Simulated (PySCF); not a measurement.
C$_{5}$H$_{7}$BCl$_{2}$: NMR shielding calculation

The run: NMR shielding calculation of C$_{5}$H$_{7}$BCl$_{2}$, SMILES C=C1CC(B(Cl)Cl)C1. Method and program: GIAO revPBE/def2-SVPD NMR shielding, non-relativistic, gas phase (PySCF 2.14.0).

The geometry comes from this level: GFN2-xTB. It belongs to a series of runs on one base structure; here: revPBE/def2-SVPD; aux def2-qzvpp-jkfit. Figures and captions count atoms from 1; the log counts them from 0 in places.

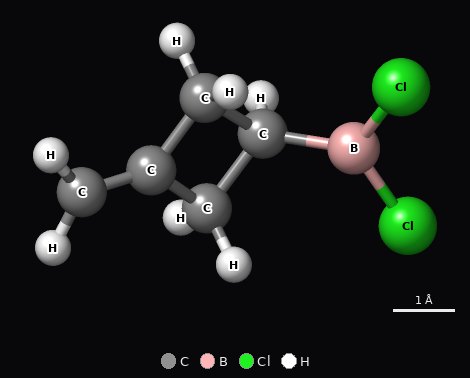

Fig. 1: The structure as given in the input (ball-and-stick view, seen at a tilt). Bond lengths as drawn: B–C 1.58 Å, B–Cl 1.72 Å, C–C 1.32 to 1.55 Å and C–H 1.08 to 1.09 Å.

Results in brief

| quantity | value |
| --- | --- |
| outcome | converged |
| total energy | −1139.374698 hartree |
| HOMO | −6.04 eV |
| LUMO | −2.22 eV |
| dipole moment | 1.08 D |
| isotropic shielding, C | 47.5 to 163.3 ppm |
| isotropic shielding, B | 45.1 ppm |
| isotropic shielding, Cl | 698.6 to 705.5 ppm |
| isotropic shielding, H | 26.8 to 29.4 ppm |
| hardware | 1 CPU thread, shared host |
| wall time | 40 s |
| peak memory | 0.8 GiB |

Settings chosen away from the usual ones: revPBE/def2-SVPD; aux def2-qzvpp-jkfit.

Input file
```
{"job": {"kind": "nmr", "xc": "revPBE", "basis": "def2-SVPD", "pop": false, "scf": {"aux": "def2-qzvpp-jkfit"}}, "charge": 0, "multiplicity": 1}
C      2.202294     0.742551     0.765148
C      1.076524     0.246241     0.297587
C      0.087956    -0.758384     0.822762
C     -0.729860    -0.593214    -0.485149
B     -2.248286    -0.156984    -0.378901
Cl    -2.977098     0.783882    -1.621737
Cl    -3.211645    -0.612303     0.969842
C      0.299481     0.464709    -0.971690
H      2.773347     1.466708     0.209098
H      2.597784     0.444227     1.721301
H     -0.434358    -0.443945     1.725535
H      0.493305    -1.754611     0.991809
H     -0.661498    -1.496364    -1.099201
H      0.831136     0.204698    -1.885579
H     -0.103493     1.470779    -1.082737
```

The first line tells a small driver script what to run in PySCF; the rest is the geometry in Å.

Run as:
```bash
OMP_NUM_THREADS=1 python <driver script> task.json out
```

Output
```
final grid: 128344 points
cycle   1  E = -1139.3013261317  dE =  8.202e-01  |g| = 4.943e-01  |ddm| = 6.928e+00
cycle   2  E = -1139.2241408100  dE =  7.719e-02  |g| = 7.204e-01  |ddm| = 2.651e+00
cycle   3  E = -1139.3725597116  dE = -1.484e-01  |g| = 8.937e-02  |ddm| = 1.559e+00
cycle   4  E = -1139.3740836986  dE = -1.524e-03  |g| = 4.745e-02  |ddm| = 3.265e-01
cycle   5  E = -1139.3745316484  dE = -4.479e-04  |g| = 2.397e-02  |ddm| = 9.307e-02
cycle   6  E = -1139.3746955091  dE = -1.639e-04  |g| = 2.779e-03  |ddm| = 4.106e-02
cycle   7  E = -1139.3746974875  dE = -1.978e-06  |g| = 7.377e-04  |ddm| = 8.622e-03
cycle   8  E = -1139.3746976153  dE = -1.278e-07  |g| = 2.788e-04  |ddm| = 2.104e-03
cycle   9  E = -1139.3746976361  dE = -2.077e-08  |g| = 5.582e-05  |ddm| = 6.755e-04
cycle  10  E = -1139.3746976368  dE = -7.205e-10  |g| = 2.935e-05  |ddm| = 1.795e-04
converged SCF energy = -1139.3746976368

GIAO shielding tensors (ppm)
atom      isotropic    diamagn.    paramagn.     s11        s22        s33       span
  0 C       89.694     317.392    -227.698     -5.669    105.186    169.567    175.236
  1 C       47.547     240.427    -192.880    -49.242     36.875    155.008    204.250
  2 C      155.920     259.667    -103.747    139.794    152.563    175.403     35.609
  3 C      163.264     254.110     -90.845    156.003    163.140    170.649     14.646
  4 B       45.109     197.004    -151.895      0.084     47.532     87.711     87.628
  5 Cl     705.511    1143.417    -437.906    448.159    723.479    944.895    496.736
  6 Cl     698.554    1143.711    -445.157    439.334    710.839    945.488    506.154
  7 C      155.297     259.393    -104.096    136.713    152.555    176.623     39.910
  8 H       26.836      32.017      -5.182     23.403     26.363     30.741      7.338
  9 H       26.825      31.948      -5.123     23.393     26.352     30.731      7.338
 10 H       28.703      31.216      -2.513     24.633     30.125     31.350      6.716
 11 H       28.723      29.386      -0.663     25.815     27.372     32.982      7.167
 12 H       29.446      34.446      -5.001     27.196     27.951     33.189      5.993
 13 H       28.617      29.678      -1.061     25.560     27.545     32.746      7.186
 14 H       28.829      31.221      -2.392     24.870     30.331     31.287      6.418
```

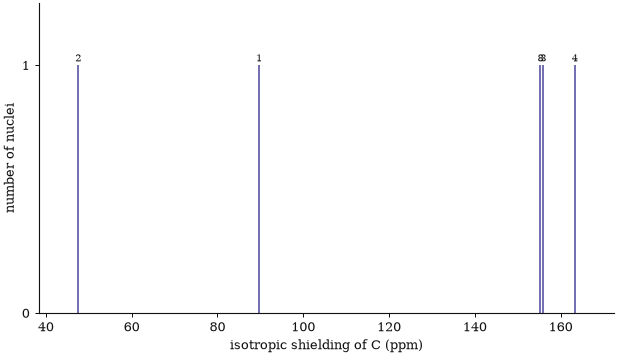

Fig. 2: Isotropic shieldings of the carbon nuclei in this fixed geometry, labelled by atom number; shielding grows to the right, so chemical shift grows to the left. The least shielded is C2 (47.5 ppm), the most shielded C4 (163.3 ppm).

Hardware used: one thread of Arm Neoverse V1. The machine was shared with other jobs.
